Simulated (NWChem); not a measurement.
Single-point calculation of TiH4O4

The run: single-point calculation of TiH4O4. Method and program: HF/def2-SVP, RHF (NWChem 7.3.0).

A bond length was changed on purpose from its optimised value.

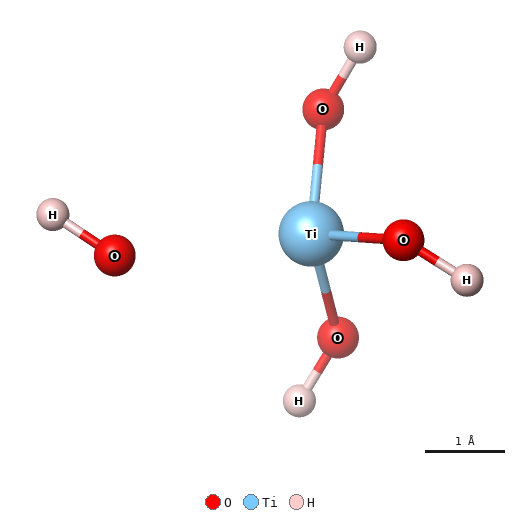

The input geometry (ball-and-stick view, seen on its broad side). Sticks mark near contacts. Bond lengths as drawn: H–O 0.96 Å and O–Ti 1.80 Å.

Input file:
```
start m1
title "H4O4Ti"
memory stack 880 mb heap 220 mb global 1100 mb

geometry units angstrom noautosym nocenter noautoz
  O       -0.187912       1.902563      -1.909093
  Ti       0.000070       0.000090      -0.000050
  O        1.651710      -0.715310      -0.066120
  O       -1.235630      -1.279200      -0.283830
  O       -0.290490       0.726280       1.622320
  H       -0.876132       2.048123      -2.559273
  H        2.270980      -0.885970       0.644480
  H       -1.123140      -2.176250      -0.600550
  H       -0.334770       1.648010       1.879390
end

basis spherical bse
  O library def2-SVP
  Ti library def2-SVP
  H library def2-SVP
end

scf
  singlet
  rhf
  thresh 1e-08
  maxiter 80
  noprint "final vectors analysis"
end

task scf energy
```

Command:
```bash
nwchem m1.nw > m1.out
```

Log:
```
Northwest Computational Chemistry Package (NWChem) 7.3.0
             --------------------------------------------------------

           Job information
           ---------------

    nwchem branch   = 7.3.0
    use scalapack   = T
    input           = m1.nw
    prefix          = m1.
    data base       = ./m1.db
    status          = startup
    nproc           =        1

           Memory information
           ------------------

    heap     =     28835838 doubles =      220.0 Mbytes
    stack    =    115343355 doubles =      880.0 Mbytes
    global   =    144179200 doubles =     1100.0 Mbytes (distinct from heap & stack)
    total    =    288358393 doubles =     2200.0 Mbytes
    verify   = yes
    hardfail = no

           Directory information
           ---------------------

  0 permanent = .
  0 scratch   = .

                                NWChem Input Module
                                -------------------

                                      H4O4Ti
                                      ------

 Scaling coordinates for geometry "geometry" by  1.889725989
 (inverse scale =  0.529177249)

                             Geometry "geometry" -> ""
                             -------------------------

 Output coordinates in angstroms (scale by  1.889725989 to convert to a.u.)

  No.       Tag          Charge          X              Y              Z
 ---- ---------------- ---------- -------------- -------------- --------------
    1 O                    8.0000    -0.18791200     1.90256300    -1.90909300
    2 Ti                  22.0000     0.00007000     0.00009000    -0.00005000
    3 O                    8.0000     1.65171000    -0.71531000    -0.06612000
    4 O                    8.0000    -1.23563000    -1.27920000    -0.28383000
    5 O                    8.0000    -0.29049000     0.72628000     1.62232000
    6 H                    1.0000    -0.87613200     2.04812300    -2.55927300
    7 H                    1.0000     2.27098000    -0.88597000     0.64448000
    8 H                    1.0000    -1.12314000    -2.17625000    -0.60055000
    9 H                    1.0000    -0.33477000     1.64801000     1.87939000

      Atomic Mass
      -----------

      O                 15.994910
      Ti                45.948000
      H                  1.007825

 Effective nuclear repulsion energy (a.u.)     300.3928090589

            Nuclear Dipole moment (a.u.)
            ----------------------------
        X                 Y               Z
 ---------------- ---------------- ----------------
    -1.0584317468    10.7913879722   -10.8297116152

            XYZ format geometry
            -------------------
     9
 geometry
 O                    -0.18791200     1.90256300    -1.90909300
 Ti                    0.00007000     0.00009000    -0.00005000
 O                     1.65171000    -0.71531000    -0.06612000
 O                    -1.23563000    -1.27920000    -0.28383000
 O                    -0.29049000     0.72628000     1.62232000
 H                    -0.87613200     2.04812300    -2.55927300
 H                     2.27098000    -0.88597000     0.64448000
 H                    -1.12314000    -2.17625000    -0.60055000
 H                    -0.33477000     1.64801000     1.87939000

 ==============================================================================
                                internuclear distances
 ------------------------------------------------------------------------------
       center one      |      center two      | atomic units |  angstroms
 ------------------------------------------------------------------------------
    3 O                |   2 Ti               |     3.40365  |     1.80113
    4 O                |   2 Ti               |     3.40364  |     1.80113
    5 O                |   2 Ti               |     3.40353  |     1.80107
    6 H                |   1 O                |     1.81016  |     0.95790
    7 H                |   3 O                |     1.81017  |     0.95790
    8 H                |   4 O                |     1.81026  |     0.95795
    9 H                |   5 O                |     1.81023  |     0.95793
 ------------------------------------------------------------------------------
                         number of included internuclear distances:          7
 ==============================================================================

 ==============================================================================
                                 internuclear angles
 ------------------------------------------------------------------------------
        center 1       |       center 2       |       center 3       |  degrees
 ------------------------------------------------------------------------------
    3 O                |   2 Ti               |   4 O                |   109.95
    3 O                |   2 Ti               |   5 O                |   109.95
    4 O                |   2 Ti               |   5 O                |   108.52
    2 Ti               |   3 O                |   7 H                |   129.52
    2 Ti               |   4 O                |   8 H                |   129.54
    2 Ti               |   5 O                |   9 H                |   129.58
 ------------------------------------------------------------------------------
                            number of included internuclear angles:          6
 ==============================================================================

                      Basis "ao basis" -> "" (spherical)
                      -----
  [basis functions not shown]

 Summary of "ao basis" -> "" (spherical)
 ------------------------------------------------------------------------------
       Tag                 Description            Shells   Functions and Types
 ---------------- ------------------------------  ------  ---------------------
 O                          def2-SVP                 6       14   3s2p1d
 Ti                         def2-SVP                11       31   5s3p2d1f
 H                          def2-SVP                 3        5   2s1p

                                 NWChem SCF Module
                                 -----------------

                                      H4O4Ti

  ao basis        = "ao basis"
  functions       =   107
  atoms           =     9
  closed shells   =    29
  open shells     =     0
  charge          =   0.00
  wavefunction    = RHF
  input vectors   = atomic
  output vectors  = ./m1.movecs
  use symmetry    = F
  symmetry adapt  = F

 Summary of "ao basis" -> "ao basis" (spherical)
 ------------------------------------------------------------------------------
       Tag                 Description            Shells   Functions and Types
 ---------------- ------------------------------  ------  ---------------------
 O                          def2-SVP                 6       14   3s2p1d
 Ti                         def2-SVP                11       31   5s3p2d1f
 H                          def2-SVP                 3        5   2s1p

 Forming initial guess at       0.1s

      Superposition of Atomic Density Guess
      -------------------------------------

 Sum of atomic energies:       -1149.02027810

      Non-variational initial energy
      ------------------------------

 Total energy =   -1149.131338
 1-e energy   =   -2173.922119
 2-e energy   =     724.397972
 HOMO         =      -0.438327
 LUMO         =      -0.067335

 Starting SCF solution at       1.6s

 ----------------------------------------------
         Quadratically convergent ROHF

 Convergence threshold     :          1.000E-08
 Maximum no. of iterations :           80
 Final Fock-matrix accuracy:          1.000E-10
 ----------------------------------------------

              iter       energy          gnorm     gmax       time
             ----- ------------------- --------- --------- --------
                 1    -1149.4447837303  2.66D+00  4.49D-01      4.2
  Setting level-shift to   2.24 to force positive preconditioner
                 2    -1149.8576814315  5.04D-01  1.18D-01      8.0
                 3    -1149.8809047033  2.17D-01  4.12D-02      9.8
                 4    -1149.8848121121  1.36D-02  4.15D-03     15.6
                 5    -1149.8848842376  4.63D-04  8.54D-05     26.0
                 6    -1149.8848842568  1.57D-07  4.39D-08     39.8
                 7    -1149.8848842568  7.68D-10  2.41D-10     49.5

       Final RHF  results
       ------------------

         Total SCF energy =  -1149.884884256846
      One-electron energy =  -2174.057850858389
      Two-electron energy =    723.780157542653
 Nuclear repulsion energy =    300.392809058890

        Time for solution =     47.9s

             Final eigenvalues
             -----------------

              1
    1 -183.6283
    2  -21.7955
    3  -20.6002
    4  -20.5956
    5  -20.5945
    6  -20.4326
    7  -18.1699
    8  -18.1698
    9  -18.1695
   10   -3.1282
   11   -2.0482
   12   -2.0474
   13   -2.0345
   14   -1.3298
   15   -1.3202
   16   -1.3167
   17   -1.1300
   18   -0.7254
   19   -0.7210
   20   -0.7178
   21   -0.5889
   22   -0.5764
   23   -0.5623
   24   -0.5545
   25   -0.5393
   26   -0.5295
   27   -0.5060
   28   -0.3663
   29   -0.3505
   30    0.0247
   31    0.0353
   32    0.0399
   33    0.0556
   34    0.0670
   35    0.0761
   36    0.1826
   37    0.1880
   38    0.2201
   39    0.2243

 center of mass
 --------------
 x =  -0.01753060 y =   0.17891056 z =  -0.17954809

 moments of inertia (a.u.)
 ------------------
         799.436956151000          16.204330432668         -20.508610632352
          16.204330432668         674.870927230122         118.133109119671
         -20.508610632352         118.133109119671         676.777366659494

  Mulliken analysis of the total density
  --------------------------------------

    Atom       Charge   Shell Charges
 -----------   ------   -------------------------------------------------------
    1 O    8     8.74   1.99  1.03  0.79  2.74  2.18  0.01
    2 Ti  22    20.32   2.00  2.00  2.01  0.22 -0.01  6.00  6.06  0.44  0.87  0.66  0.07
    3 O    8     8.61   1.99  1.04  0.73  2.83  2.00  0.01
    4 O    8     8.60   1.99  1.04  0.73  2.83  2.00  0.01
    5 O    8     8.62   1.99  1.04  0.74  2.84  2.01  0.01
    6 H    1     0.84   0.69  0.08  0.07
    7 H    1     0.75   0.65  0.04  0.07
    8 H    1     0.76   0.65  0.04  0.07
    9 H    1     0.75   0.64  0.04  0.07

       Multipole analysis of the density wrt the origin
       ------------------------------------------------

     L   x y z        total         open         nuclear
     -   - - -        -----         ----         -------
     0   0 0 0      0.000000      0.000000     58.000000

     1   1 0 0      0.285702      0.000000     -1.058432
     1   0 1 0     -1.363724      0.000000     10.791388
     1   0 0 1      1.463723      0.000000    -10.829712

     2   2 0 0    -29.045032      0.000000    151.039787
     2   1 1 0     -1.740832      0.000000    -11.673035
     2   1 0 1      4.748393      0.000000     17.080303
     2   0 2 0    -29.315662      0.000000    224.240516
     2   0 1 1      7.412655      0.000000    -63.410716
     2   0 0 2    -33.028401      0.000000    220.512923

 Task  times  cpu:       49.5s     wall:       49.5s
 Total times  cpu:       49.5s     wall:       49.5s
```

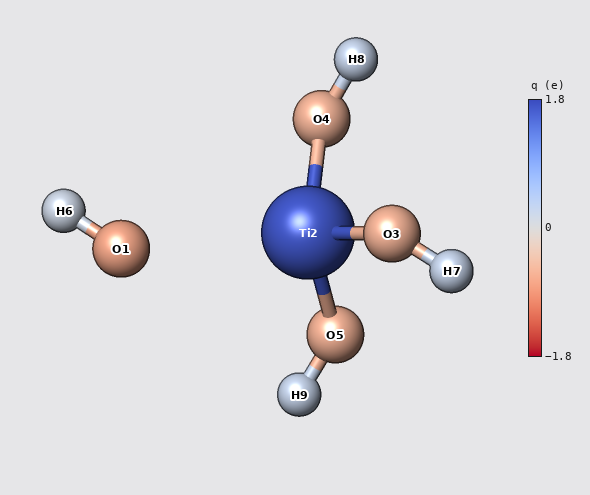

Mulliken charges, as the colour of each atom (ball-and-stick view, seen on its broad side; atoms are numbered from 1 in the order of the input). By element: O −0.74 to −0.60, Ti +1.68 and H +0.16 to +0.25 e.

Key numbers:

- outcome: converged
- total energy: −1149.884884 hartree
- basis functions: 107
- dipole moment: 5.14 D
- hardware: 1 thread of Intel Xeon @ 2.50GHz (Skylake/Cascade Lake), 12 GiB of memory available, shared host
- wall time: 50 s
- peak memory: 0.1 GiB
